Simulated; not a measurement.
# I(V) of Au(100) / 5 layers MgO / Au(100), part 2 of 2

How does Au(100) / 5 layers MgO / Au(100) conduct as the bias rises, and where does the voltage fall?

unnamed code; plane-wave DFT, PBE+D3(BJ), PAW files; relaxation of a short slab with its lowest layers held; PAW set soft_1 (the session's first sound run).

So far. Step 2 (Relaxing the junction's middle): The largest force component on a free atom ends at 0.024 eV/Å, under the tolerance of 0.03, after 7 steps.

### Step 3. The bias sweep

This step: plane-wave DFT, PBE, PAW files; density and current solved under bias between two reservoirs (Landauer), middle relaxed in a short slab, bulk layers laid on; PAW set soft_1.

System of this step: Au(100) / 5 layers MgO / Au(100). The cell holds 35 atoms: 25 Au, 5 O and 5 Mg. Cell: a = 2.884 Å, b = 2.884 Å, c = 74.789 Å, α = 90.0°, β = 90.0°, γ = 90.0°. It derives from MgO and Au. Regions: left lead, 13 atoms (13 Au); barrier, 10 atoms (5 O and 5 Mg); right lead, 12 atoms (12 Au). Vacuum lies along c.

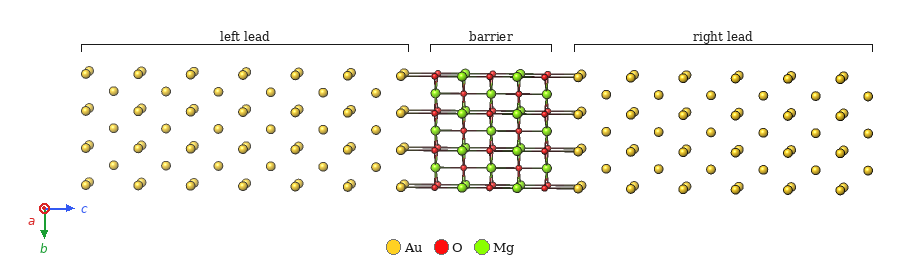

The cell of this step (gold yellow, oxygen red, magnesium green). 1×3×1 cells are drawn. Some periodic images of atoms are drawn too.

input.yaml reads:

```yaml
crystal:
  lattice:
    - [2.8837582304, 0.0, 0.0]
    - [0.0, 2.8837582304, 0.0]
    - [0.0, 0.0, 74.789461005]
  atoms:
    - { symbol: Au, position: [0.0, 0.0, 0.093596075] }
    - { symbol: Au, position: [0.5, 0.5, 0.1208609459] }
    - { symbol: Au, position: [0.0, 0.0, 0.1481258168] }
    - { symbol: Au, position: [0.5, 0.5, 0.1753906877] }
    - { symbol: Au, position: [0.0, 0.0, 0.2026555586] }
    - { symbol: Au, position: [0.5, 0.5, 0.2299204295] }
    - { symbol: Au, position: [0.0, 0.0, 0.2571853005] }
    - { symbol: Au, position: [0.5, 0.5, 0.2844501714] }
    - { symbol: Au, position: [0.0, 0.0, 0.3117150423] }
    - { symbol: Au, position: [0.5, 0.5, 0.3389799132] }
    - { symbol: Au, position: [0.0, 0.0, 0.3662447841] }
    - { symbol: Au, position: [0.5, 0.5, 0.3940339748] }
    - { symbol: Au, position: [0.0, 0.0, 0.4215878704] }
    - { symbol: O, position: [0.0, 0.0, 0.4567770711] }
    - { symbol: Mg, position: [0.5, 0.5, 0.4559984019] }
    - { symbol: O, position: [0.5, 0.5, 0.4852566173] }
    - { symbol: Mg, position: [0.0, 0.0, 0.4853104073] }
    - { symbol: O, position: [0.0, 0.0, 0.5140004042] }
    - { symbol: Mg, position: [0.5, 0.5, 0.5139687969] }
    - { symbol: O, position: [0.5, 0.5, 0.5427499909] }
    - { symbol: Mg, position: [0.0, 0.0, 0.542622188] }
    - { symbol: O, position: [0.0, 0.0, 0.5712157193] }
    - { symbol: Mg, position: [0.5, 0.5, 0.5719264837] }
    - { symbol: Au, position: [0.0, 0.0, 0.6062346772] }
    - { symbol: Au, position: [0.5, 0.5, 0.6337552159] }
    - { symbol: Au, position: [0.0, 0.0, 0.6610200868] }
    - { symbol: Au, position: [0.5, 0.5, 0.6882849577] }
    - { symbol: Au, position: [0.0, 0.0, 0.7155498286] }
    - { symbol: Au, position: [0.5, 0.5, 0.7428146995] }
    - { symbol: Au, position: [0.0, 0.0, 0.7700795705] }
    - { symbol: Au, position: [0.5, 0.5, 0.7973444414] }
    - { symbol: Au, position: [0.0, 0.0, 0.8246093123] }
    - { symbol: Au, position: [0.5, 0.5, 0.8518741832] }
    - { symbol: Au, position: [0.0, 0.0, 0.8791390541] }
    - { symbol: Au, position: [0.5, 0.5, 0.906403925] }
kpoints:
  mp_grid: { grid: [7, 7, 1] }
hamiltonian:
  xc: pbe
  pseudopotentials: { kind: paw, paw: { folder: soft_1 } }
scf:
  occupations: { method: fermi_dirac, width: 0.1 }
  max_iter: 80
output:
  current_voltage:
    leads: [[4, 6], [29, 31]]
    bias: [0.25, 0.5, 1.0]
    kmesh: [18, 18]
    de: 0.036
    electrode_ends: [12, 23]
  write_potential: true
  write_density: true
  volumetric_format: npy
  elf: true
```

Command:

```console
$ dft run input.yaml --threads 8 --pin off --max-ram 15360MiB --backend cpu --events-out ev --progress --plain --runs-dir out
```

Numbers of over 12 decimals in the logs are rounded to 6 here.

Output:

```text
[...]
Crystal: 35 atoms, lattice volume = 621.954 Å³
Basis set: ecut = 420 eV, 12093 PW (Γ)
Bands: 333, of which v1, the nominal top of the filled ones, is band 278 counted from 1 (277 counted from 0)
Symmetry: 8 space group operations
[...]
k-points: 10 of 49
[...]
SCF iter   1: F=—  HF=-341265.409268 eV  |F-HF|=—  |Δ(HF+E_count)|=         —  Δρ=9.22e-2  dr2=1.57e2  ethr=3.10e-3  ⟨swp⟩=6.5  Hψ=13135  notcnv=0  defer=133
[...]
SCF iter  11: F=-341248.262838 eV  HF=-341248.262838 eV  |F-HF|=4.07e-8  |Δ(HF+E_count)|=   4.35e-8  Δρ=4.07e-6  dr2=8.25e-8  ethr=1.80e-11  ⟨swp⟩=15.4  Hψ=20817  notcnv=0
SCF 1 converged in 11 iterations: F = -341248.262838 eV  dr2 = 8.25e-8
[...]
bias +0 V, iteration  1: dr2 1.23e-1 eV, mean Fermi level 14.7006 eV
bias +0 V, iteration  2: dr2 9.48e-3 eV, mean Fermi level 14.6965 eV
bias +0 V, iteration  3: dr2 3.60e-4 eV, mean Fermi level 14.6979 eV
bias +0 V, iteration  4: dr2 6.81e-5 eV, mean Fermi level 14.6985 eV
bias +0 V, iteration  5: dr2 1.32e-5 eV, mean Fermi level 14.6985 eV
bias +0 V, iteration  6: dr2 2.00e-6 eV, mean Fermi level 14.6985 eV
bias +0 V, iteration  7: dr2 8.28e-8 eV, mean Fermi level 14.6985 eV
bias +0.25 V, iteration  1: dr2 1.52e1 eV, mean Fermi level 14.7014 eV
bias +0.25 V, iteration  2: dr2 3.94e0 eV, mean Fermi level 14.6978 eV
bias +0.25 V, iteration  3: dr2 1.59e-1 eV, mean Fermi level 14.6946 eV
bias +0.25 V, iteration  4: dr2 1.94e-3 eV, mean Fermi level 14.6950 eV
bias +0.25 V, iteration  5: dr2 4.83e-5 eV, mean Fermi level 14.6950 eV
bias +0.25 V, iteration  6: dr2 3.68e-6 eV, mean Fermi level 14.6952 eV
bias +0.25 V, iteration  7: dr2 1.72e-6 eV, mean Fermi level 14.6952 eV
bias +0.25 V, iteration  8: dr2 6.94e-8 eV, mean Fermi level 14.6952 eV
bias +0.5 V, iteration  1: dr2 6.78e-5 eV, mean Fermi level 14.6933 eV
bias +0.5 V, iteration  2: dr2 1.27e-5 eV, mean Fermi level 14.6926 eV
bias +0.5 V, iteration  3: dr2 1.46e-5 eV, mean Fermi level 14.6923 eV
bias +0.5 V, iteration  4: dr2 1.04e-5 eV, mean Fermi level 14.6922 eV
bias +0.5 V, iteration  5: dr2 3.11e-6 eV, mean Fermi level 14.6921 eV
bias +0.5 V, iteration  6: dr2 1.33e-6 eV, mean Fermi level 14.6921 eV
bias +0.5 V, iteration  7: dr2 9.10e-8 eV, mean Fermi level 14.6920 eV
bias +1 V, iteration  1: dr2 9.19e-4 eV, mean Fermi level 14.6890 eV
bias +1 V, iteration  2: dr2 4.94e-5 eV, mean Fermi level 14.6876 eV
bias +1 V, iteration  3: dr2 9.19e-5 eV, mean Fermi level 14.6865 eV
bias +1 V, iteration  4: dr2 5.73e-5 eV, mean Fermi level 14.6861 eV
bias +1 V, iteration  5: dr2 2.86e-5 eV, mean Fermi level 14.6859 eV
bias +1 V, iteration  6: dr2 2.28e-5 eV, mean Fermi level 14.6859 eV
bias +1 V, iteration  7: dr2 3.13e-6 eV, mean Fermi level 14.6857 eV
bias +1 V, iteration  8: dr2 7.94e-7 eV, mean Fermi level 14.6857 eV
bias +1 V, iteration  9: dr2 7.79e-8 eV, mean Fermi level 14.6857 eV
transmission: 298 of 2915 steps passed
transmission: 583 of 2915 steps passed
[...]
transmission: 3080 of 3080 steps passed
[...]
SCF converged after 11 iterations
Free energy (F): -341248.262838 eV
[...]
Internal energy: -341248.063174 eV  (E = F + TS)
E sigma→0 (E₀):  -341248.163006 eV
Entropy (-TS):   -0.199664 eV (-5.705 meV/atom)
Fermi energy:    14.686158 eV
[...]
--- Band table (eV; the first three rows and the last of 10) ---
  k-point 0: bands = [... 274 lower, 12.9382, 12.9431, 12.9471, 12.9471, 12.9671, 12.9671, 13.0480, 13.0480, ... 51 higher]
  k-point 1: bands = [... 274 lower, 12.8779, 12.8891, 12.9259, 12.9338, 13.0305, 13.0361, 13.1546, 13.3743, ... 51 higher]
  k-point 2: bands = [... 274 lower, 12.8133, 12.9273, 12.9326, 13.0075, 13.3690, 13.7101, 14.2259, 14.5690, ... 51 higher]
  k-point 9: bands = [... 274 lower, 16.8027, 17.0888, 17.2732, 17.3101, 17.3396, 17.6503, 17.8728, 17.9301, ... 51 higher]
--- Current–voltage curve ---
  leads      : [4, 6] from 7.00 to 27.39 and [29, 31] from 47.40 to 67.79 Å, reservoirs outside 19.98 and 54.81
  electrodes : end at 31.53 and 45.34 Å
  density    : 372 bands, filled at a thermal energy of 1.000e-1 eV; current at 300 K
  bias (V)   current (A)   every other point   every other energy   edges, levels   drop (V)   electrons moved   misfit (meV)   iterations
        +0      0.0000e0            0.0000e0             0.0000e0        0.0000e0     +0.000            0.00e0           70.1   7
     +0.25     3.8063e-9           3.7197e-9            3.8063e-9      6.0991e-12     +0.248           8.05e-4           69.2   8
      +0.5     7.7449e-9           7.5497e-9            7.7451e-9      6.8582e-15     +0.497           1.64e-3           68.3   7
        +1     1.6562e-8           1.5382e-8            1.6563e-8      1.3267e-14     +0.994           3.33e-3           66.8   9
  At 0 V the conductance is 1.5177e-8 S, 1.8251e11 S/m².
```

The job ended after 9.2 min (8 threads of Arm Neoverse V2, shared host; peak memory 8.8 GiB).

The column dr2 measures how far the density is from self-consistency, as an energy; F and HF (Harris–Foulkes) agree once it is small.

This run has no spin polarisation although its electron count is odd.

This step gave:

```yaml
free_energy: -341248.2628 eV
energy_at_zero_smearing: -341248.1630 eV
fermi_energy: 14.69 eV
conductance_at_0_v: 1.83e11 S/m²
conductance_at_0_v_per_cell: 1.96e-4 G₀
current_at_0p25_v: 3.81e-9 A
voltage_drop_at_0p25_v: 0.2484 V
current_at_0p5_v: 7.74e-9 A
voltage_drop_at_0p5_v: 0.4967 V
current_at_1_v: 1.66e-8 A
voltage_drop_at_1_v: 0.9937 V
cell_area: 8.316 Å²
i_v_at_the_lowest_positive_bias_per_cell: 1.97e-4 G₀
```

Cell area 8.316 Å². The current through one cell, I by bias:

| bias (V) | current through one cell, I (nA) |
| --- | --- |
| 0.000 | 0 |
| 0.250 | 3.81 |
| 0.500 | 7.74 |
| 1.000 | 16.6 |

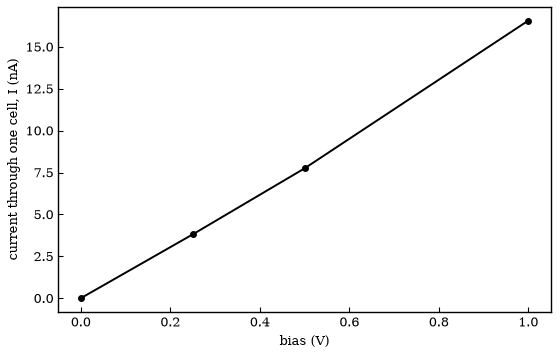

Current through one cell, I, plotted against bias.

Curves for up to five of the biases; the window between the two Fermi levels is ±V/2. Transmission per spin, zone mean against energy, zero at the mean Fermi level; read off at these points:

| energy (eV) | 0 V | 0.25 V | 0.5 V | 1 V |
| --- | --- | --- | --- | --- |
| -0.7 | - | - | - | 3.4e-4 |
| -0.6 | - | - | - | 3.1e-4 |
| -0.5 | - | - | 2.7e-4 | 2.8e-4 |
| -0.4 | - | - | 2.5e-4 | 2.6e-4 |
| -0.3 | - | 2.3e-4 | 2.3e-4 | 2.4e-4 |
| -0.2 | 2.1e-4 | 2.2e-4 | 2.2e-4 | 2.2e-4 |
| -0.1 | 2.0e-4 | 2.0e-4 | 2.1e-4 | 2.1e-4 |
| 0.0 | 2.0e-4 | 2.0e-4 | 2.0e-4 | 2.0e-4 |
| 0.1 | 1.9e-4 | 1.9e-4 | 1.9e-4 | 2.0e-4 |
| 0.2 | 1.9e-4 | 1.9e-4 | 1.9e-4 | 1.9e-4 |
| 0.3 | - | 1.9e-4 | 1.9e-4 | 1.9e-4 |
| 0.4 | - | - | 1.9e-4 | 1.9e-4 |
| 0.5 | - | - | 1.9e-4 | 1.8e-4 |
| 0.6 | - | - | - | 1.9e-4 |
| 0.7 | - | - | - | 1.9e-4 |

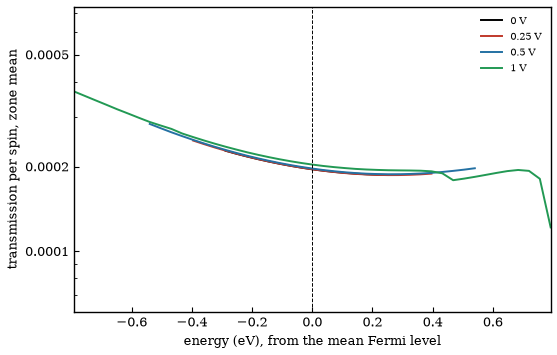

Transmission per spin, zone mean against energy.

Open channels of the leads at 0 V, zone mean against energy, zero at the Fermi level:

| energy (eV) | channels left | channels right |
| --- | --- | --- |
| -0.288 | 0.892 | 0.880 |
| -0.252 | 0.892 | 0.892 |
| -0.216 | 0.892 | 0.904 |
| -0.180 | 0.904 | 0.904 |
| -0.144 | 0.917 | 0.917 |
| -0.108 | 0.929 | 0.929 |
| -0.072 | 0.929 | 0.929 |
| -0.036 | 0.929 | 0.929 |
| 0.000 | 0.941 | 0.941 |
| 0.036 | 0.966 | 0.966 |
| 0.072 | 0.966 | 0.966 |
| 0.108 | 0.966 | 0.941 |
| 0.144 | 0.966 | 0.966 |
| 0.180 | 0.978 | 0.978 |
| 0.216 | 0.991 | 0.991 |
| 0.252 | 0.978 | 0.966 |
| 0.288 | 0.966 | 0.966 |

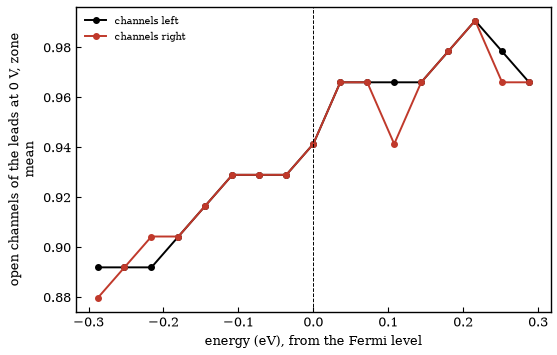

Open channels of the leads at 0 V, zone mean against energy.

The Hartree potential energy less that at 0 V, planar mean by z:

| z (Å) | 0.25 V (eV) | 0.5 V (eV) | 1 V (eV) |
| --- | --- | --- | --- |
| 0 | -0.0057 | -0.0110 | -0.0207 |
| 5 | 0.106 | 0.213 | 0.427 |
| 10 | 0.122 | 0.243 | 0.486 |
| 15 | 0.122 | 0.243 | 0.487 |
| 20 | 0.121 | 0.243 | 0.485 |
| 25 | 0.122 | 0.243 | 0.487 |
| 30 | 0.120 | 0.241 | 0.482 |
| 35 | 0.0803 | 0.160 | 0.319 |
| 40 | -0.0448 | -0.0905 | -0.183 |
| 45 | -0.126 | -0.253 | -0.505 |
| 50 | -0.128 | -0.256 | -0.512 |
| 55 | -0.127 | -0.253 | -0.506 |
| 60 | -0.128 | -0.256 | -0.512 |
| 65 | -0.128 | -0.256 | -0.512 |
| 70 | -0.112 | -0.222 | -0.445 |

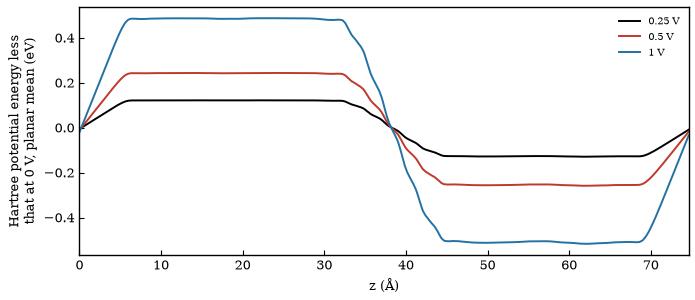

Hartree potential energy less that at 0 V, planar mean, plotted against z.

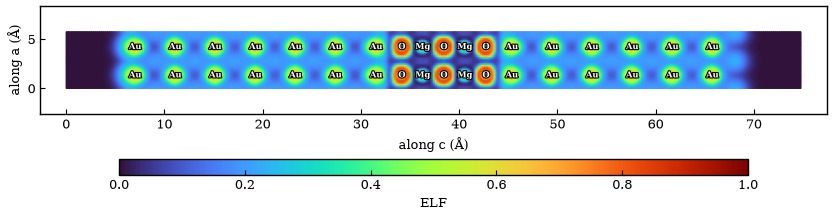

ELF in the ca plane at fractional y = 0.000, with atoms of Au and O and Mg within 0.2 Å of it. It is the smooth field of the valence electrons, not physical close to the nuclei. The map starts off the cell's origin, so that atoms lie inside it.

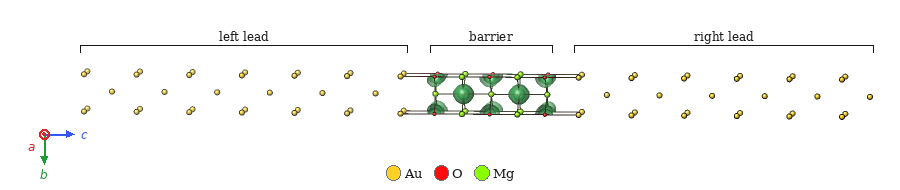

Surface of ELF = 0.79.

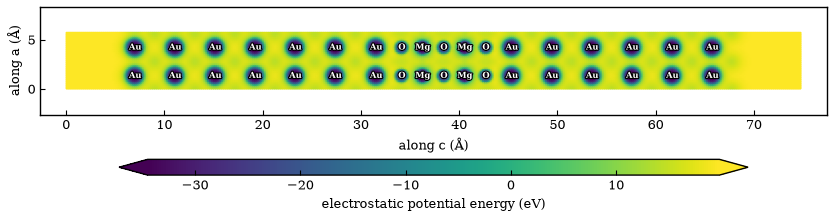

Electrostatic potential energy in the ca plane at fractional y = 0.000, with atoms of Au and O and Mg within 0.2 Å of it. With pseudopotentials it is smooth inside the atoms' cores, unlike the true potential. The map starts off the cell's origin, so that atoms lie inside it.

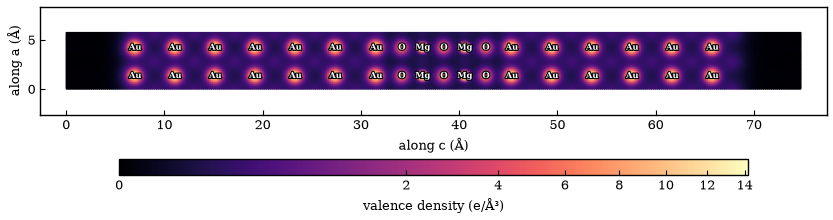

Valence density in the ca plane at fractional y = 0.000, with atoms of Au and O and Mg within 0.2 Å of it. It is the smooth field of the valence electrons, not physical close to the nuclei. The map starts off the cell's origin, so that atoms lie inside it. The colour scale is stretched toward low values.

The biased cycles converged, and the potential of a lead differs from one period to the next by at most 70 meV, more than the few hundredths of an eV wanted.

By hand: at 1 V the transmission averages 2.1e-4 per spin between −V/2 and V/2, so I ≈ G0 T V = 7.748×10⁻⁵ S × 2.1e-4 × 1 V = 1.7e-8 A, against 1.7e-8 A from the program's sum.

### Step 4. Differences of the sweep

This step: plane-wave DFT, PBE, PAW files; density and current solved under bias between two reservoirs (Landauer), differences of the sweep; PAW set soft_1.

dI/dV by differences against bias:

| bias (V) | dI/dV by differences (G0 a cell) |
| --- | --- |
| 0.125 | 2.0e-4 |
| 0.375 | 2.0e-4 |
| 0.750 | 2.3e-4 |

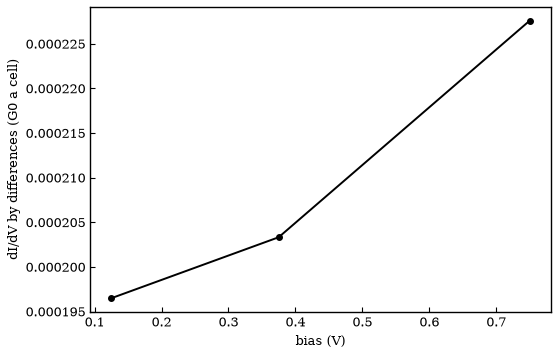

dI/dV by differences, plotted against bias.

### Step 5. Summary of results

```json
{
  "conductance at 0 V": "1.8e11 S/m²",
  "current density at 0.25 V": "4.58e10 A/m²",
  "current density at 0.5 V": "9.31e10 A/m²",
  "current density at 1 V": "1.99e11 A/m²",
  "voltage drop at 1 V": "0.994 V"
}
```

In words: The junction passes 2.0e11 A/m² at 1 V and has a conductance of 1.8e11 S/m² at 0 V. With 2.0e-4 G0 per surface cell the junction is in the tunnelling regime. 99.4 % of the bias falls between the cuts in the two leads at 1 V, the rest at the reservoirs. I/V changes by a factor of 1.1 from 0.25 to 1 V: the curve is close to ohmic. The leads' potential fails to repeat by up to 70 meV, more than the few hundredths of an eV wanted. On every other k-point the current differs by up to 7.1 % (at 1 V), a sign, though no proof, that the mesh serves. A semilocal functional makes the barrier's gap too small, which is expected to leave the current too high. Spin-orbit coupling is left out, which matters for Au. The MgO is strained by -3.2 % in plane.

[Logs are printed without paths, hosts, clocks, repeated set-up lines and the standing remarks that a program may print on its own settings, such as how far it seeks lower states.]

[Hosts, paths, dates, database ids (printed as entryN), source tags and the programs' standing remarks are cut or masked in the printed files.]
